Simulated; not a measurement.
# SnTe2 monolayer (2H): modes against biaxial strain in the plane of the sheet, part 2 of 2

Aim: how do the optical modes of SnTe2 monolayer (2H) shift and split under this strain?

DFT PBE, scalar-relativistic, plane waves, PAW; PAW set soft_1.

So far, highest optical mode at the zone centre (no LO-TO term) (cm⁻¹): step 5 (zone-centre response at rest) 105.

### 7. Zone-centre modes of the member: biaxial strain of +5 % in the plane of the sheet

The zone-centre modes follow for biaxial strain of +5 % in the plane of the sheet.

input.yaml

```yaml
crystal:
  lattice:
    - [3.9922915692, 0.0, 0.0]
    - [-1.9961457846, 3.4574259182, 0.0]
    - [0.0, 0.0, 32.41096548]
  atoms:
    - { symbol: Sn, position: [0.3333333333, 0.6666666667, 0.3085375537] }
    - { symbol: Te, position: [0.6666666667, 0.3333333333, 0.3701601841] }
    - { symbol: Te, position: [0.6666666667, 0.3333333333, 0.2469149233] }
  periodic: [true, true, false]
kpoints:
  mp_grid: { grid: [12, 12, 1] }
hamiltonian:
  xc: pbe
  pseudopotentials: { kind: paw, paw: { folder: soft_1 } }
scf:
  occupations: { method: methfessel_paxton, width: 0.2 }
output:
  eigenvalues: true
phonons:
  method: dfpt
```

Run with:

```bash
dft run input.yaml --threads 4 --pin off --max-ram 16384MiB --backend cpu --events-out ev --progress --plain --runs-dir out
```

Numbers of over 12 decimals in the logs are rounded to 6 here.

The program printed:

```text
[...]
Crystal: 3 atoms, lattice volume = 447.370 Å³
Basis set: ecut = 420 eV, 8821 PW (Γ), exchange–correlation on 54×54×450 points (8 copies of the dense FFT grid, shifted against one another)
Bands: 28, of which v1, the nominal top of the filled ones, is band 23 counted from 1 (22 counted from 0)
Symmetry: 12 space group operations
k-points: 43 of 144 (irreducible under 2 space group operations, time reversal used)
[...]
SCF iter  11: F=-19984.023771 eV  HF=-19984.023771 eV  |F-HF|=3.89e-10  |Δ(HF+E_count)|=   1.20e-9  S|Δr|=    0.00e0  Δρ=3.07e-8  dr2=5.67e-12  ethr=1.00e-12  ⟨swp⟩=15.8  Hψ=10253  notcnv=0
SCF 1 converged in 11 iterations: F = -19984.023771 eV  dr2 = 5.67e-12
[...]
SCF converged after 11 iterations
[...]
Free energy (F): -19984.023771 eV
[...]
Internal energy: -19984.015869 eV  (E = F + TS)
E sigma→0 (E₀):  -19984.021796 eV
Entropy (-TS):   -0.007902 eV (-2.634 meV/atom)
Fermi energy:    -5.261472 eV
[...]
--- Band table (eV; the first three rows and the last of 43) ---
  k-point 0: bands = [... 19 lower, -5.2872, -5.2872, -4.5851, -4.5795, -4.5795, -1.7446 (-1.7446°), -1.7446 (-1.7446°), -1.5687, ... 1 higher]
  k-point 1: bands = [... 19 lower, -6.0506, -5.4411, -5.0623, -4.6574, -4.1520, -1.9988, -1.6094 (-1.6093°), -1.2284, ... 1 higher]
  k-point 2: bands = [... 19 lower, -7.1242, -5.9572, -5.7982, -4.8558, -4.0787, -2.3460, -1.3585 (-1.3585°), -0.8466, ... 1 higher]
  k-point 42: bands = [... 19 lower, -8.4400, -8.2389, -6.7813, -5.7586, -5.0264, -3.0661, -0.9701, -0.9456, ... 1 higher]
  ° read free of the cell's end (the report's vacuum.weakly_bound_levels)
[...]
ASR residual: 1.020e-4 → 0.000e0 eV/Å²; symmetrization residual: 5.701e-5 eV/Å²
[...]
ASR residual per site (eV/Å²): 1.02e-4 4.34e-5 4.33e-5
  Γ frequencies (cm⁻¹): -25.85 -25.85 0.00 0.00 0.00 87.96 91.38 91.38 102.19
[...]
```

It took 2 min on 4 threads of Arm Neoverse V1, shared host; peak memory 2 GiB.

Numbers from this step:

```
sum-rule residual before enforcement                    : 1.02e-4 eV/Å²
highest optical mode at the zone centre (no LO-TO term) : 102.2 cm⁻¹
lowest optical zone-centre mode                         : -25.85 cm⁻¹
```

Patterns of degenerate modes are one choice out of their space. The modes at Γ (shares of kinetic energy by element, %) (negative means imaginary):

```
mode  frequency (cm⁻¹)  symmetry  Sn %  Te %
   1             -25.9       E''     0   100
   2             -25.9       E''     0   100
   3               0.0  acoustic    32    68
   4               0.0  acoustic    32    68
   5               0.0  acoustic    32    68
   6              88.0       A1'     0   100
   7              91.4        E'    68    32
   8              91.4        E'    68    32
   9             102.2      A2''    68    32
```

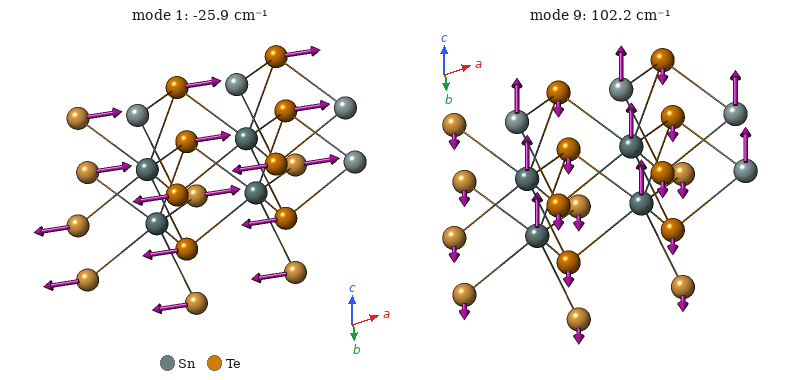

Displacement patterns of modes 1 and 9 at Γ; arrows are exaggerated. 2×2×1 cells are drawn. Some periodic images of atoms are drawn too.

The lowest optical mode is imaginary, 25.9i cm⁻¹, so the energy falls along it, and the highest lies at 102.2 cm⁻¹.

Between step 5 and this run (strain 5 %) the value for the highest optical mode at the zone centre (no LO-TO term) moves from 105 cm⁻¹ to 102 cm⁻¹ (-3 %).

### 8. A member of the series: biaxial strain of -3 % in the plane of the sheet

The cell takes a biaxial strain of -3 % in the plane of the sheet. The cell is held, and the atoms relax in it.

input.yaml, the sections that differ from step 7:

```yaml
crystal:
  lattice:
    - [3.6881169733, 0.0, 0.0]
    - [-1.8440584867, 3.194002991, 0.0]
    - [0.0, 0.0, 32.41096548]
  atoms:
    - { symbol: Sn, position: [0.3333333333, 0.6666666667, 0.3085375537] }
    - { symbol: Te, position: [0.6666666667, 0.3333333333, 0.3757860952] }
    - { symbol: Te, position: [0.6666666667, 0.3333333333, 0.2412890122] }
  periodic: [true, true, false]
output:
  forces: true
  stress: true
  eigenvalues: true
relax:
  adjacent_minimum: "off"
  f_tol: 0.001
  max_steps: 60
# kpoints, hamiltonian, scf: as in step 7
# phonons: removed
```

The program printed:

```text
[...]
Crystal: 3 atoms, lattice volume = 381.797 Å³
Basis set: ecut = 420 eV, 7489 PW (Γ), exchange–correlation on 50×50×450 points (8 copies of the dense FFT grid, shifted against one another)
Bands: 28, of which v1, the nominal top of the filled ones, is band 23 counted from 1 (22 counted from 0)
Symmetry: 12 space group operations
[...]
F+E_penalty+E_count = -19984.02570446 eV   max|allowed force component| = 9.139e-4 eV/Å
  cell:  # Å, volume = 381.7965 Å³
    - [3.688117, 2.8867579108824813e-11, 0.0]
    - [-1.844058, 3.194003, 0.0]
    - [0.0, 0.0, 32.41096548]
  atoms:
    - { symbol: Sn, position: [0.333333, 0.666667, 0.3085375537] }
    - { symbol: Te, position: [0.666667, 0.333333, 0.376329] }
    - { symbol: Te, position: [0.666667, 0.333333, 0.240746] }
[key lines of the parts left out:]
SCF converged after 4 iterations
Free energy (F): -19984.025704 eV
Fermi energy:    -4.782074 eV
P = ½ c Tr σ = 1.9389 N/m
```

The job ended after 27 s (4 threads; peak memory 0.74 GiB; 1.7 min of CPU time).

Relaxation path:

```
step  energy less that of the first step (eV)  largest force component (eV/Å)
   1                                   0.0000                          0.0819
   2                                  -0.0009                          0.0460
   3                                  -0.0014                          0.0021
   4                                  -0.0014                          0.0021
   5                                  -0.0014                          0.0009
```

The run keeps the 12 symmetry operations that it works with, so distortions that break them were not tested.

The atoms that moved most (Å):

```
atom     dx     dy      dz  length
 Te2  0.000  0.000   0.018   0.018
 Te3  0.000  0.000  -0.018   0.018
```

The relaxed structure:

```xyz
3
Lattice="3.6881 0.0000 0.0000 -1.8441 3.1940 0.0000 0.0000 0.0000 32.4110" Properties=species:S:1:pos:R:3
Sn    0.0000    2.1293   10.0000
Te    1.8441    1.0647   12.1972
Te    1.8441    1.0647    7.8028
```

This step gave:

- area per atom: 3.927 Å²

The largest force component left is 0.91 meV/Å.

### 9. Zone-centre modes of the member: biaxial strain of -3 % in the plane of the sheet

The zone-centre modes follow for biaxial strain of -3 % in the plane of the sheet.

input.yaml, the sections that differ from step 8:

```yaml
crystal:
  lattice:
    - [3.6881169733, 0.0, 0.0]
    - [-1.8440584867, 3.194002991, 0.0]
    - [0.0, 0.0, 32.41096548]
  atoms:
    - { symbol: Sn, position: [0.3333333333, 0.6666666667, 0.3085375537] }
    - { symbol: Te, position: [0.6666666667, 0.3333333333, 0.3763286546] }
    - { symbol: Te, position: [0.6666666667, 0.3333333333, 0.2407464528] }
  periodic: [true, true, false]
output:
  eigenvalues: true
phonons:
  method: dfpt
# kpoints, hamiltonian, scf: as in step 8
# relax: removed
```

The program printed:

```text
[...]
Crystal: 3 atoms, lattice volume = 381.797 Å³
Basis set: ecut = 420 eV, 7489 PW (Γ), exchange–correlation on 50×50×450 points (8 copies of the dense FFT grid, shifted against one another)
Bands: 28, of which v1, the nominal top of the filled ones, is band 23 counted from 1 (22 counted from 0)
Symmetry: 12 space group operations
[...]
k-point 42: bands = [... 19 lower, -8.2097, -8.0482, -6.6945, -5.9485, -5.2199, -3.3836, -1.2607, -1.0016, ... 1 higher]
  ° read free of the cell's end (the report's vacuum.weakly_bound_levels)
[...]
ASR residual: 1.522e-4 → 0.000e0 eV/Å²; symmetrization residual: 8.067e-5 eV/Å²
[...]
ASR residual per site (eV/Å²): 1.52e-4 1.82e-5 5.24e-5
  Γ frequencies (cm⁻¹): 0.00 0.00 0.00 58.60 58.60 87.82 87.82 96.42 114.26
[...]
[key lines of the parts left out:]
SCF converged after 10 iterations
Free energy (F): -19984.025704 eV
Fermi energy:    -4.782063 eV
```

Wall time 1.7 min (4 threads); peak memory 1.8 GiB; 6.6 min of CPU time.

Numbers from this step:

| Property | Result |
| --- | --- |
| sum-rule residual before enforcement | 1.52e-4 eV/Å² |
| highest optical mode at the zone centre (no LO-TO term) | 114.3 cm⁻¹ |
| lowest optical zone-centre mode | 58.6 cm⁻¹ |

Patterns of degenerate modes are one choice out of their space. Modes at Γ, with each element's share of the kinetic energy:

```
mode  frequency (cm⁻¹)  symmetry  Sn %  Te %
   1               0.0  acoustic    32    68
   2               0.0  acoustic    32    68
   3               0.0  acoustic    32    68
   4              58.6       E''     0   100
   5              58.6       E''     0   100
   6              87.8        E'    68    32
   7              87.8        E'    68    32
   8              96.4       A1'     0   100
   9             114.3      A2''    68    32
```

The lowest optical mode is real, 58.6 cm⁻¹, and the highest lies at 114.3 cm⁻¹.

For the highest optical mode at the zone centre (no LO-TO term), step 5 gave 105 cm⁻¹; this run, with strain -3 %, gives 114 cm⁻¹ (+8 %).

### 10. All members side by side

The members are set side by side, also those not shown above.

Energies are extrapolated to zero smearing, and E0 is that at rest; imaginary frequencies occur in the series; the cell is clamped and the atoms are relaxed; all runs use 12×12×1 k points and Methfessel-Paxton smearing of 0.2 eV. State of the crystal along the series:

```
strain (%)  E - E0 (meV/atom)
        -3              14.56
        -2               6.26
        -1              1.406
         0                  0
         1              1.569
         2              4.274
         3              7.513
         4              12.18
         5              15.68
```

Optical modes are counted from below at rest and tracked from member to member by their patterns, and modes that stay within 0.3 cm⁻¹ of each other stand once; labels, where given, are those at rest; imaginary frequencies occur in the series; the cell is clamped and the atoms are relaxed; all runs use 12×12×1 k points and Methfessel-Paxton smearing of 0.2 eV. Optical modes along the series:

```
strain (%)  optical mode 1 E'' (cm⁻¹)  optical mode 2 E' (cm⁻¹)  optical mode 3 A1' (cm⁻¹)  optical mode 4 A2'' (cm⁻¹)
        -3                       58.6                     87.82                      96.42                       114.3
        -2                      56.43                     87.25                      100.6                       114.5
        -1                      54.63                     85.66                      105.8                       111.2
         0                      53.04                     83.68                      103.5                       105.4
         1                       51.2                     82.13                      88.28                       98.61
         2                      48.65                     85.02                      80.54                       93.13
         3                       42.6                     88.97                      90.58                       94.17
         4                      27.52                     87.13                      76.37                       97.76
         5                     -25.85                     91.38                      87.96                       102.2
```

Value and slope at zero strain of a cubic (a lower polynomial where under five rows exist) through the rows within 2 % of rest. Slopes at rest:

```
               mode  frequency (cm⁻¹)  shift per percent of strain (cm⁻¹)
  optical mode 2 E'              83.4                               -2.17
 optical mode 3 A1'             101.3                              -10.02
optical mode 4 A2''             105.4                               -6.64
```

### 11. Outcome

```yaml
members: 9
highest_optical_mode_at_the_zone_centre_no_lo_to_term_at_rest: 105.4 cm⁻¹
optical_mode_2_e_shift_per_percent: -2.17 cm⁻¹
optical_mode_3_a1_shift_per_percent: -10.02 cm⁻¹
optical_mode_4_a2_shift_per_percent: -6.64 cm⁻¹
```

Within 2 % of rest optical mode 2 E', optical mode 3 A1' and optical mode 4 A2'' bend away from a straight line, so a single slope holds only near rest. A mode is imaginary at strain (%) 5, where this structure is not a minimum. These are harmonic frequencies at zero temperature: anharmonic shifts, linewidths and thermal expansion are left out. Spin-orbit coupling is left out, which can matter for the heavy elements here. With no gap, or one that is small against the smearing, the frequencies hang on the k mesh and the smearing, most of all near Kohn anomalies. A semilocal functional can close a gap that the real compound would have, so the metallic treatment may be an artefact of the level. The starting cell was built on a prototype and not taken from a measurement. Only the zone centre was solved, so an instability at another wavevector cannot show here.

[Logs are printed without paths, hosts, clocks, repeated set-up lines and the standing remarks that a program may print on its own settings, such as how far it seeks lower states.]

[Hosts, paths, dates, database ids (printed as entryN), source tags and the programs' standing remarks are cut or masked in the printed files.]
